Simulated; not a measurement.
**Run report: GaSiN₂H₉O₂, geometry relaxation (part 1 of 2)**

System: GaSiN₂H₉O₂.
Method: RKS PBE/def2-SVP.

The input holds or restrains some coordinates. It belongs to a series of runs on one base structure; here: pulled along the bonds that form and break, towards end A. Figures and captions count atoms from 1; the log counts them from 0 in places.

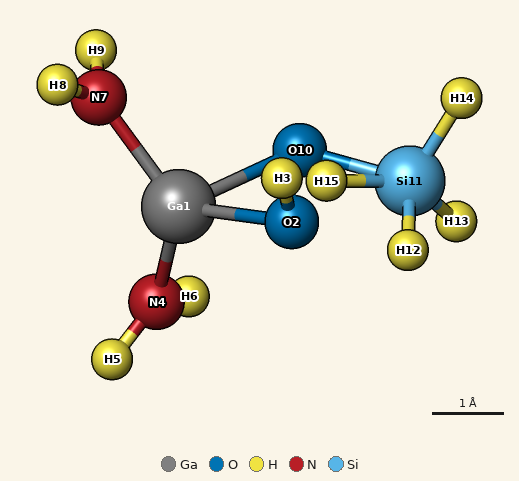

Figure 1. The input geometry (ball-and-stick view, seen at a tilt; atoms are numbered from 1 in the order of the input). Sticks mark near contacts. Bond lengths as drawn: Ga–N 1.93 Å, Ga–O 2.09 to 2.14 Å, H–N 1.06 Å, H–O 1.01 Å, H–Si 1.43 to 1.46 Å and O–Si 1.68 Å.

## Key numbers

```json
{"quantity": "outcome", "value": "converged under the restraints of the input"}
{"quantity": "total energy", "value": "−67444.0630 eV"}
{"quantity": "mean-field energy", "value": "−67444.0630 eV"}
{"quantity": "largest force (length of the vector) at the end, held atoms and coordinates included", "value": "0.616 eV/Å"}
{"quantity": "hardware", "value": "4 threads of Intel Xeon (Granite Rapids), 32 GiB of memory available, shared host"}
{"quantity": "wall time", "value": "34 s (CPU time 2 min)"}
{"quantity": "peak memory", "value": "0.25 GiB"}
```

## Input file
```yaml
crystal:
  periodic: [false, false, false]
  atoms:
    - { symbol: Ga, position_ang: [0.0, 0.0, 0.0] }
    - { symbol: O, position_ang: [0.0, 0.0, 2.14] }
    - { symbol: H, position_ang: [-0.9095, -0.2814, 2.4771] }
    - { symbol: "N", position_ang: [1.6714, 0.0, -0.965] }
    - { symbol: H, position_ang: [2.138, -0.9179, -1.2168] }
    - { symbol: H, position_ang: [2.1227, 0.9179, -1.2432] }
    - { symbol: "N", position_ang: [-1.6714, 0.0, -0.965] }
    - { symbol: H, position_ang: [-2.3403, -0.8164, -0.8664] }
    - { symbol: H, position_ang: [-1.9204, 0.8164, -1.5936] }
    - { symbol: O, position_ang: [0.0937, 1.9812, 0.659] }
    - { symbol: Si, position_ang: [0.6912, 2.4735, 2.15] }
    - { symbol: H, position_ang: [1.0861, 1.3026, 2.9275] }
    - { symbol: H, position_ang: [1.8511, 3.3371, 1.9491] }
    - { symbol: H, position_ang: [-0.3435, 3.2093, 2.8709] }
    - { symbol: H, position_ang: [0.0591, 1.2505, 1.7667] }
basis:
  gaussian: { orbitals: def2-SVP }
hamiltonian:
  xc: pbe
relax:
  f_tol: 0.15
  max_steps: 25
  restrain:
    - { distance: [0, 9], at: 2.99, k: 30.0 }
    - { distance: [14, 1], at: 2.21, k: 30.0 }
    - { distance: [0, 1], at: 1.79, k: 30.0 }
    - { distance: [14, 9], at: 1.01, k: 30.0 }
```

Launch command:
```bash
dft run input.yaml --threads 4 --pin off --max-ram 5120MiB --backend cpu --events-out ev --progress --plain --runs-dir out
```

## Log
```
The last accepted step is kept in [file] (removed where the run ends without a failure and the disk answers)
Engine: dft, x86_64-unknown-linux-gnu
Functional definition: PBE
  parameter kappa = 0.804
  parameter beta = 0.06672455060314922
  exchange = pbe_x(kappa = kappa, mu = beta*pi^2/3)
  correlation = pbe_c(beta = beta)
1703 factors; their error is unknown
mean field evaluation 1: about -67416.3147 eV, gradient 1.1e2 eV
mean field evaluation 2: about -67296.3985 eV, gradient 2.3e2 eV
mean field evaluation 4: about -67436.3555 eV, gradient 4.5e1 eV
mean field evaluation 8: about -67440.1049 eV, gradient 4.1e-1 eV
mean field evaluation 16: about -67440.0107 eV, gradient 9.9e-4 eV
mean field -67440.01070046 eV, -2478.3746807609 hartree, gradient 1.8e-5 eV, S^2 0.000000; 0 other end points of the search recorded, 0 dependent functions left out
the calculation of the forces begins
reference -67440.01075034 eV, -2478.3746825939 hartree; 42, 42 occupied and 109, 109 virtual orbitals, 1703 factors
relax step   1: F+E_penalty+E_count = -67440.01070046 eV  Δ(F+E_penalty+E_count) = +0.000e0 eV  max|allowed force component| = 5.970e0 eV/Å  E_restraint = 27.74664040 eV  max|allowed force component, restraints' pulls added| = 2.785e1 eV/Å  Δτ_max = 0.0000 Å  (32 SCF iters, accepted)
  distance Ga 0 - O 9 = 2.0900 Å
  distance H 14 - O 1 = 1.3064 Å
  distance Ga 0 - O 1 = 2.1400 Å
  distance H 14 - O 9 = 1.3274 Å
these checks for a lower state are left out or cut short: starts, cluster_reference, orbital_swaps, neighbouring_geometries, increment
1703 factors; their error is unknown
mean field -67440.39160503 eV, -2478.3886787454 hartree, gradient 2.3e-5 eV, S^2 0.000000; 0 other end points of the search recorded, 0 dependent functions left out
[... from here on the field's lines of each further geometry are left out, up to the last ...]
relax step   2: F+E_penalty+E_count = -67440.39160503 eV  Δ(F+E_penalty+E_count) = -3.809e-1 eV  max|allowed force component| = 4.220e0 eV/Å  E_restraint = 12.32902999 eV  max|allowed force component, restraints' pulls added| = 1.819e1 eV/Å  Δτ_max = 0.1947 Å  (36 SCF iters, accepted)
relax step   3: F+E_penalty+E_count = -67440.65303400 eV  Δ(F+E_penalty+E_count) = -2.614e-1 eV  max|allowed force component| = 3.202e0 eV/Å  E_restraint = 3.08725461 eV  max|allowed force component, restraints' pulls added| = 8.417e0 eV/Å  Δτ_max = 0.1943 Å  (35 SCF iters, accepted)
relax step   4: F+E_penalty+E_count = -67441.57127956 eV  Δ(F+E_penalty+E_count) = -9.182e-1 eV  max|allowed force component| = 2.278e0 eV/Å  E_restraint = 0.15635756 eV  max|allowed force component, restraints' pulls added| = 2.234e0 eV/Å  Δτ_max = 0.1939 Å  (37 SCF iters, accepted)
relax step   5: F+E_penalty+E_count = -67442.63171589 eV  Δ(F+E_penalty+E_count) = -1.060e0 eV  max|allowed force component| = 1.747e0 eV/Å  E_restraint = 0.00940259 eV  max|allowed force component, restraints' pulls added| = 1.680e0 eV/Å  Δτ_max = 0.1947 Å  (30 SCF iters, accepted)
relax step   6: F+E_penalty+E_count = -67443.16240221 eV  Δ(F+E_penalty+E_count) = -5.307e-1 eV  max|allowed force component| = 1.798e0 eV/Å  E_restraint = 0.00935884 eV  max|allowed force component, restraints' pulls added| = 2.415e0 eV/Å  Δτ_max = 0.1946 Å  (30 SCF iters, accepted)
relax step   7: F+E_penalty+E_count = -67443.38250658 eV  Δ(F+E_penalty+E_count) = -2.201e-1 eV  max|allowed force component| = 9.052e-1 eV/Å  E_restraint = 0.00348949 eV  max|allowed force component, restraints' pulls added| = 9.536e-1 eV/Å  Δτ_max = 0.1949 Å  (31 SCF iters, accepted)
relax step   8: F+E_penalty+E_count = -67443.52483012 eV  Δ(F+E_penalty+E_count) = -1.423e-1 eV  max|allowed force component| = 7.254e-1 eV/Å  E_restraint = 0.00543334 eV  max|allowed force component, restraints' pulls added| = 5.404e-1 eV/Å  Δτ_max = 0.1999 Å  (31 SCF iters, accepted)
relax step   9: F+E_penalty+E_count = -67443.64593979 eV  Δ(F+E_penalty+E_count) = -1.211e-1 eV  max|allowed force component| = 1.167e0 eV/Å  E_restraint = 0.01401567 eV  max|allowed force component, restraints' pulls added| = 1.167e0 eV/Å  Δτ_max = 0.1986 Å  (36 SCF iters, accepted)
relax step  10: F+E_penalty+E_count = -67443.71898842 eV  Δ(F+E_penalty+E_count) = -7.305e-2 eV  max|allowed force component| = 1.795e0 eV/Å  E_restraint = 0.01281200 eV  max|allowed force component, restraints' pulls added| = 1.795e0 eV/Å  Δτ_max = 0.1938 Å  (29 SCF iters, accepted)
relax step  11: F+E_penalty+E_count = -67443.81140258 eV  Δ(F+E_penalty+E_count) = -9.241e-2 eV  max|allowed force component| = 5.878e-1 eV/Å  E_restraint = 0.00981886 eV  max|allowed force component, restraints' pulls added| = 5.331e-1 eV/Å  Δτ_max = 0.2000 Å  (28 SCF iters, accepted)
relax step  12: F+E_penalty+E_count = -67443.87960057 eV  Δ(F+E_penalty+E_count) = -6.820e-2 eV  max|allowed force component| = 5.563e-1 eV/Å  E_restraint = 0.01094329 eV  max|allowed force component, restraints' pulls added| = 3.086e-1 eV/Å  Δτ_max = 0.1999 Å  (30 SCF iters, accepted)
relax step  13: F+E_penalty+E_count = -67443.91507588 eV  Δ(F+E_penalty+E_count) = -3.548e-2 eV  max|allowed force component| = 5.577e-1 eV/Å  E_restraint = 0.00930235 eV  max|allowed force component, restraints' pulls added| = 4.515e-1 eV/Å  Δτ_max = 0.1932 Å  (28 SCF iters, accepted)
relax step  14: F+E_penalty+E_count = -67443.95532591 eV  Δ(F+E_penalty+E_count) = -4.025e-2 eV  max|allowed force component| = 5.883e-1 eV/Å  E_restraint = 0.01062064 eV  max|allowed force component, restraints' pulls added| = 1.658e-1 eV/Å  Δτ_max = 0.1852 Å  (30 SCF iters, accepted)
relax step  15: F+E_penalty+E_count = -67443.97378350 eV  Δ(F+E_penalty+E_count) = -1.846e-2 eV  max|allowed force component| = 6.859e-1 eV/Å  E_restraint = 0.00914238 eV  max|allowed force component, restraints' pulls added| = 6.859e-1 eV/Å  Δτ_max = 0.1948 Å  (28 SCF iters, accepted)
relax step  16: F+E_penalty+E_count = -67443.99149976 eV  Δ(F+E_penalty+E_count) = -1.772e-2 eV  max|allowed force component| = 6.503e-1 eV/Å  E_restraint = 0.00963876 eV  max|allowed force component, restraints' pulls added| = 5.962e-1 eV/Å  Δτ_max = 0.1453 Å  (29 SCF iters, accepted)
relax step  17: F+E_penalty+E_count = -67444.03219405 eV  Δ(F+E_penalty+E_count) = -4.069e-2 eV  max|allowed force component| = 5.518e-1 eV/Å  E_restraint = 0.01049413 eV  max|allowed force component, restraints' pulls added| = 1.634e-1 eV/Å  Δτ_max = 0.2000 Å  (30 SCF iters, accepted)
relax step  18: F+E_penalty+E_count = -67444.04316193 eV  Δ(F+E_penalty+E_count) = -1.097e-2 eV  max|allowed force component| = 5.598e-1 eV/Å  E_restraint = 0.00966253 eV  max|allowed force component, restraints' pulls added| = 3.790e-1 eV/Å  Δτ_max = 0.1952 Å  (31 SCF iters, accepted)
relax step  19: F+E_penalty+E_count = -67444.05224127 eV  Δ(F+E_penalty+E_count) = -9.079e-3 eV  max|allowed force component| = 5.594e-1 eV/Å  E_restraint = 0.00922987 eV  max|allowed force component, restraints' pulls added| = 2.361e-1 eV/Å  Δτ_max = 0.1171 Å  (30 SCF iters, accepted)
relax step  20: F+E_penalty+E_count = -67444.05885285 eV  Δ(F+E_penalty+E_count) = -6.612e-3 eV  max|allowed force component| = 6.561e-1 eV/Å  E_restraint = 0.00867254 eV  max|allowed force component, restraints' pulls added| = 1.577e-1 eV/Å  Δτ_max = 0.1402 Å  (30 SCF iters, accepted)
the calculation of the forces begins
reference -67444.06300174 eV, -2478.5236000860 hartree; 42, 42 occupied and 109, 109 virtual orbitals, 1703 factors
relax step  21: F+E_penalty+E_count = -67444.06295187 eV  Δ(F+E_penalty+E_count) = -4.099e-3 eV  max|allowed force component| = 5.924e-1 eV/Å  E_restraint = 0.00960937 eV  max|allowed force component, restraints' pulls added| = 8.822e-2 eV/Å  Δτ_max = 0.0457 Å  (31 SCF iters, accepted)
```

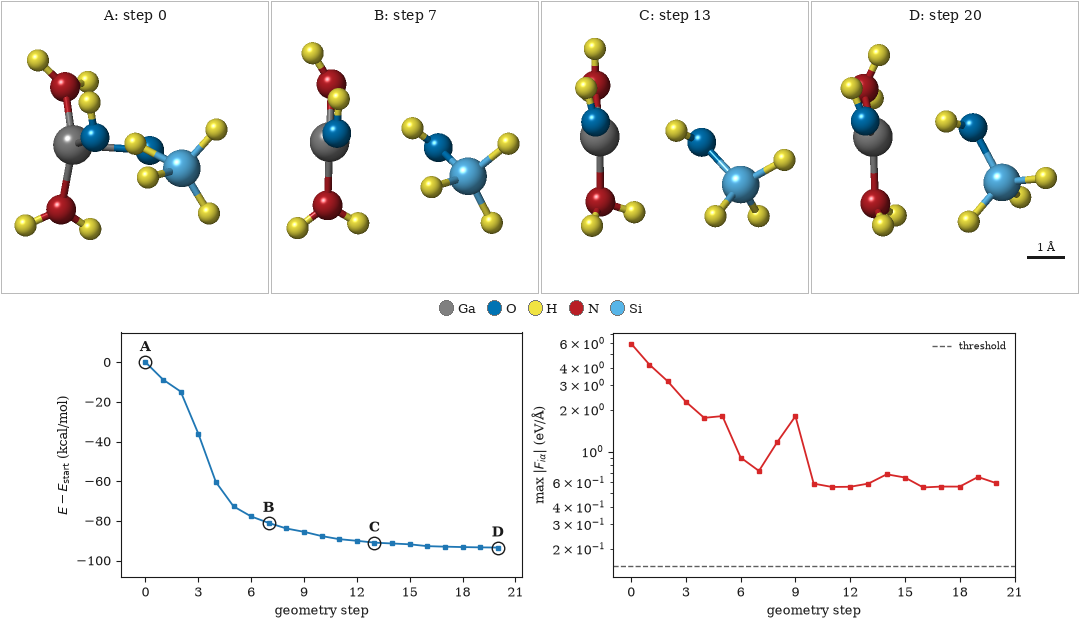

Figure 2. Frames of the restrained relaxation (ball-and-stick view, seen at a tilt) above the curves, on which the letters mark them (the first geometry is step 0 here and step 1 in the log).

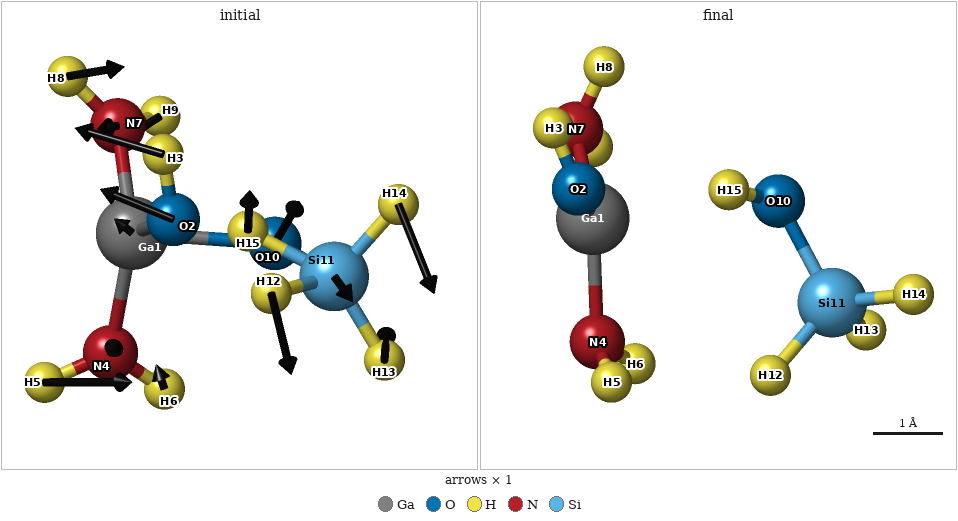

Figure 3. Before (left) and after (right) the restrained relaxation, at one scale (ball-and-stick view, seen at a tilt). The black arrows give the displacements, at true length. H5 moves most after the best rigid fit: 1.71 Å. Largest moves by element: H 1.71 Å, O 1.29 Å, Si 0.48 Å, N 0.43 Å, Ga 0.35 Å. Among the contacts that change: Ga1–O10 2.090 → 2.983 Å, Si11–H15 1.429 → 2.293 Å, O10–H15 1.327 → 0.995 Å, Ga1–O2 2.140 → 1.807 Å. New bonds form: O10–H15 (1.33 → 0.99 Å). Bonds break: Ga1–O10 (2.09 → 2.98 Å), Si11–H15 (1.43 → 2.29 Å). Among the angles that change: H8–N7–H9 120.0° → 108.2°, H5–N4–H6 120.0° → 109.2°, O2–Ga1–N4 120.0° → 114.1°. After 20 geometry steps the energy has fallen by 93.4 kcal/mol. The largest force component goes from 6 to 0.59 eV/Å. (Atoms are counted from 1 in the order of the input.)

```
  distance Ga 0 - O 9 = 2.9832 Å
  distance H 14 - O 1 = 2.2020 Å
  distance Ga 0 - O 1 = 1.8071 Å
  distance H 14 - O 9 = 0.9946 Å
1703 factors; their error is unknown
mean field -67444.06295187 eV, -2478.5235982534 hartree, gradient 2.4e-5 eV, S^2 0.000000; 1 other end points of the search recorded, 0 dependent functions left out
the calculation of the forces begins
reference -67444.06300174 eV, -2478.5236000860 hartree; 42, 42 occupied and 109, 109 virtual orbitals, 1703 factors
Total energy: -67444.06300174 eV, -2478.5236000860 hartree
Atom 0 at    -0.180065    -0.261548    -0.111415 Å, force     0.043126     0.311893    -0.387485 eV/Å
Atom 1 at    -0.475536    -0.976842     1.521624 Å, force    -0.104656     0.022943     0.544060 eV/Å
Atom 2 at    -1.340584    -1.420202     1.587519 Å, force     0.017000     0.012430     0.001962 eV/Å
Atom 3 at     1.594594     0.006463    -0.504756 Å, force    -0.010373     0.055587     0.041353 eV/Å
Atom 4 at     2.232416     0.012896     0.297605 Å, force    -0.011861    -0.015327    -0.032973 eV/Å
Atom 5 at     1.834594     0.779428    -1.132420 Å, force     0.006211    -0.023548     0.011603 eV/Å
Atom 6 at    -1.558209    -0.222465    -1.337253 Å, force     0.026096     0.000239     0.043869 eV/Å
Atom 7 at    -2.473491     0.061815    -0.974202 Å, force    -0.005012    -0.012090     0.003443 eV/Å
Atom 8 at    -1.380531     0.299233    -2.200543 Å, force     0.008329     0.009903    -0.030303 eV/Å
Atom 9 at    -0.464675     1.983635     1.832229 Å, force     0.057255    -0.592400     0.157669 eV/Å
Atom 10 at     0.994313     2.782372     2.144422 Å, force    -0.066066    -0.040813     0.037430 eV/Å
Atom 11 at     2.134005     1.821416     2.371974 Å, force    -0.005312     0.007155    -0.033023 eV/Å
Atom 12 at     1.276047     3.658395     0.959194 Å, force     0.003731    -0.017257    -0.007691 eV/Å
Atom 13 at     0.886997     3.654589     3.368771 Å, force    -0.009951     0.003726    -0.011828 eV/Å
Atom 14 at    -0.551673     1.093616     2.267551 Å, force     0.051483     0.277559    -0.338087 eV/Å
Dipole moment:    -0.146938     0.176551    -0.054329 e Å
```

## Trajectory as extended XYZ (Å, eV, eV/Å), 15 of the 21 frames kept, from step=1 to step=21
```
15
Properties=species:S:1:pos:R:3:forces:R:3 step=1 energy=-67440.01070
Ga    0.0000    0.0000    0.0000    0.1874   1.8744  -1.2951
O     0.0000    0.0000    2.1400   -1.9782  -1.9008  -1.2877
H    -0.9095   -0.2814    2.4771    0.9840   0.4192  -0.4808
N     1.6714    0.0000   -0.9650   -0.3934  -0.7283   0.4027
H     2.1380   -0.9179   -1.2168   -0.4003   1.6839   0.1666
H     2.1227    0.9179   -1.2432   -0.4555  -1.5459   0.5406
N    -1.6714    0.0000   -0.9650    0.1459  -0.8684   0.8075
H    -2.3403   -0.8164   -0.8664    0.7118   1.5345  -0.4767
H    -1.9204    0.8164   -1.5936    0.2722  -1.3785   0.9448
O     0.0937    1.9812    0.6590    0.0077  -0.8768   0.9872
Si    0.6912    2.4735    2.1500    2.9418   5.9703   0.8105
H     1.0861    1.3026    2.9275    0.9297   0.3105   0.8589
H     1.8511    3.3371    1.9491    0.6842   0.6435  -0.0681
H    -0.3435    3.2093    2.8709   -0.6249   0.4218   0.4904
H     0.0591    1.2505    1.7667   -3.0124  -5.5592  -2.4010
```
